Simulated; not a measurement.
# MgBeS3: what a guessed cell relaxes into

Aim: relax a trial structure of MgBeS3 and see where it ends.

Method: DFT PBE, scalar-relativistic, plane waves, PAW.

### Step 1. The structure to begin with

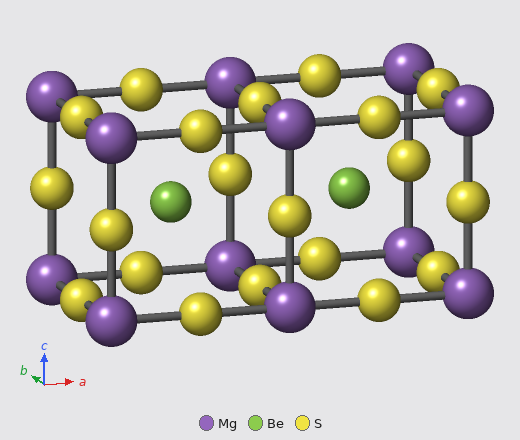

The starting structure, seen slightly off an axis (magnesium purple, beryllium green, sulfur yellow). 2×1×1 cells are drawn. Atoms on the faces are drawn again on the opposite ones.

Structure file:

```
CELL_PARAMETERS angstrom
4.25617 0.00000 0.00000
0.00000 4.25617 0.00000
0.00000 0.00000 4.25617
ATOMIC_POSITIONS crystal
Mg 0.00000 0.00000 0.00000
Be 0.50000 0.50000 0.50000
S 0.00000 0.00000 0.50000
S 0.50000 0.00000 0.00000
S 0.00000 0.50000 0.00000
```

A structure generator made this guess: species swapped into a database cell of CsIO3 (Pm-3m, No. 221), with Mg on the Cs sites, Be on the I sites and S on the O sites. The dimensions are guesses.

### Step 2. The guess as it stands, on a coarse mesh

Input file input.yaml:

```yaml
crystal:
  lattice:
    - [4.25616601, 0.0, 0.0]
    - [0.0, 4.25616601, 0.0]
    - [0.0, 0.0, 4.25616601]
  atoms:
    - { symbol: Mg, position: [0.0, 0.0, 0.0] }
    - { symbol: Be, position: [0.5, 0.5, 0.5] }
    - { symbol: S, position: [0.0, 0.0, 0.5] }
    - { symbol: S, position: [0.5, 0.0, 0.0] }
    - { symbol: S, position: [0.0, 0.5, 0.0] }
basis:
  ecutwfc: 420
kpoints:
  mp_grid: { grid: [4, 4, 4] }
hamiltonian:
  xc: pbe
scf:
  occupations: { method: gaussian, width: 0.1 }
  lower_state_search: "off"
output:
  forces: true
  stress: true
  eigenvalues: true
```

Started as:

```console
dft run input.yaml --threads 1 --pin off --max-ram 2560MiB --backend cpu --events-out ev --progress --plain --runs-dir out
```

Standard output (excerpt; [...] marks lines left out):

```text
[...]
SCF converged after 7 iterations
Free energy (F): -4717.079733 eV
[...]
E sigma→0 (E₀):  -4717.061403 eV
Entropy (-TS):   -0.036659 eV (-7.332 meV/atom)
Fermi energy:    7.580014 eV
[...]
--- Forces (eV/Å), atoms counted from 1 ---
  atom   1  Mg    -0.00000000     0.00000000     0.00000000
  atom   2  Be     0.00000000     0.00000000     0.00000000
  atom   3  S     -0.00000000     0.00000000     0.00000000
  atom   4  S     -0.00000000    -0.00000000     0.00000000
  atom   5  S      0.00000000     0.00000000     0.00000000
[...]
--- Stress (GPa, compression-positive) ---
       30.668878       0.000000       0.000000
        0.000000      30.668878       0.000000
       -0.000000       0.000000      30.668878
  P = ⅓ Tr σ = 30.6689 GPa (306.689 kbar)
--- Band table (eV; the first three rows and the last of 10) ---
  k-point 0: bands = ["-66.0647", "-32.8505", "-32.8505", "-32.8505", "-7.4473", "-3.7539", "-3.7539", "2.0840", "2.0840", "2.0840", "6.2996", "6.6458", "6.6458", "6.6458", "7.5155", "7.5155", "7.5155", "12.8945", "12.8945", "12.8945"]
[...]
```

Run time: 0.99 s. Hardware: 1 thread of Arm Neoverse V2, shared host; peak memory 0.29 GiB.

From the probe: pressure 30.7 GPa, largest force 0.00 eV/Å, gap on this mesh none (metal). A guess like this is first relaxed loosely on the coarse mesh.

(Continued in part 2 of 3.)
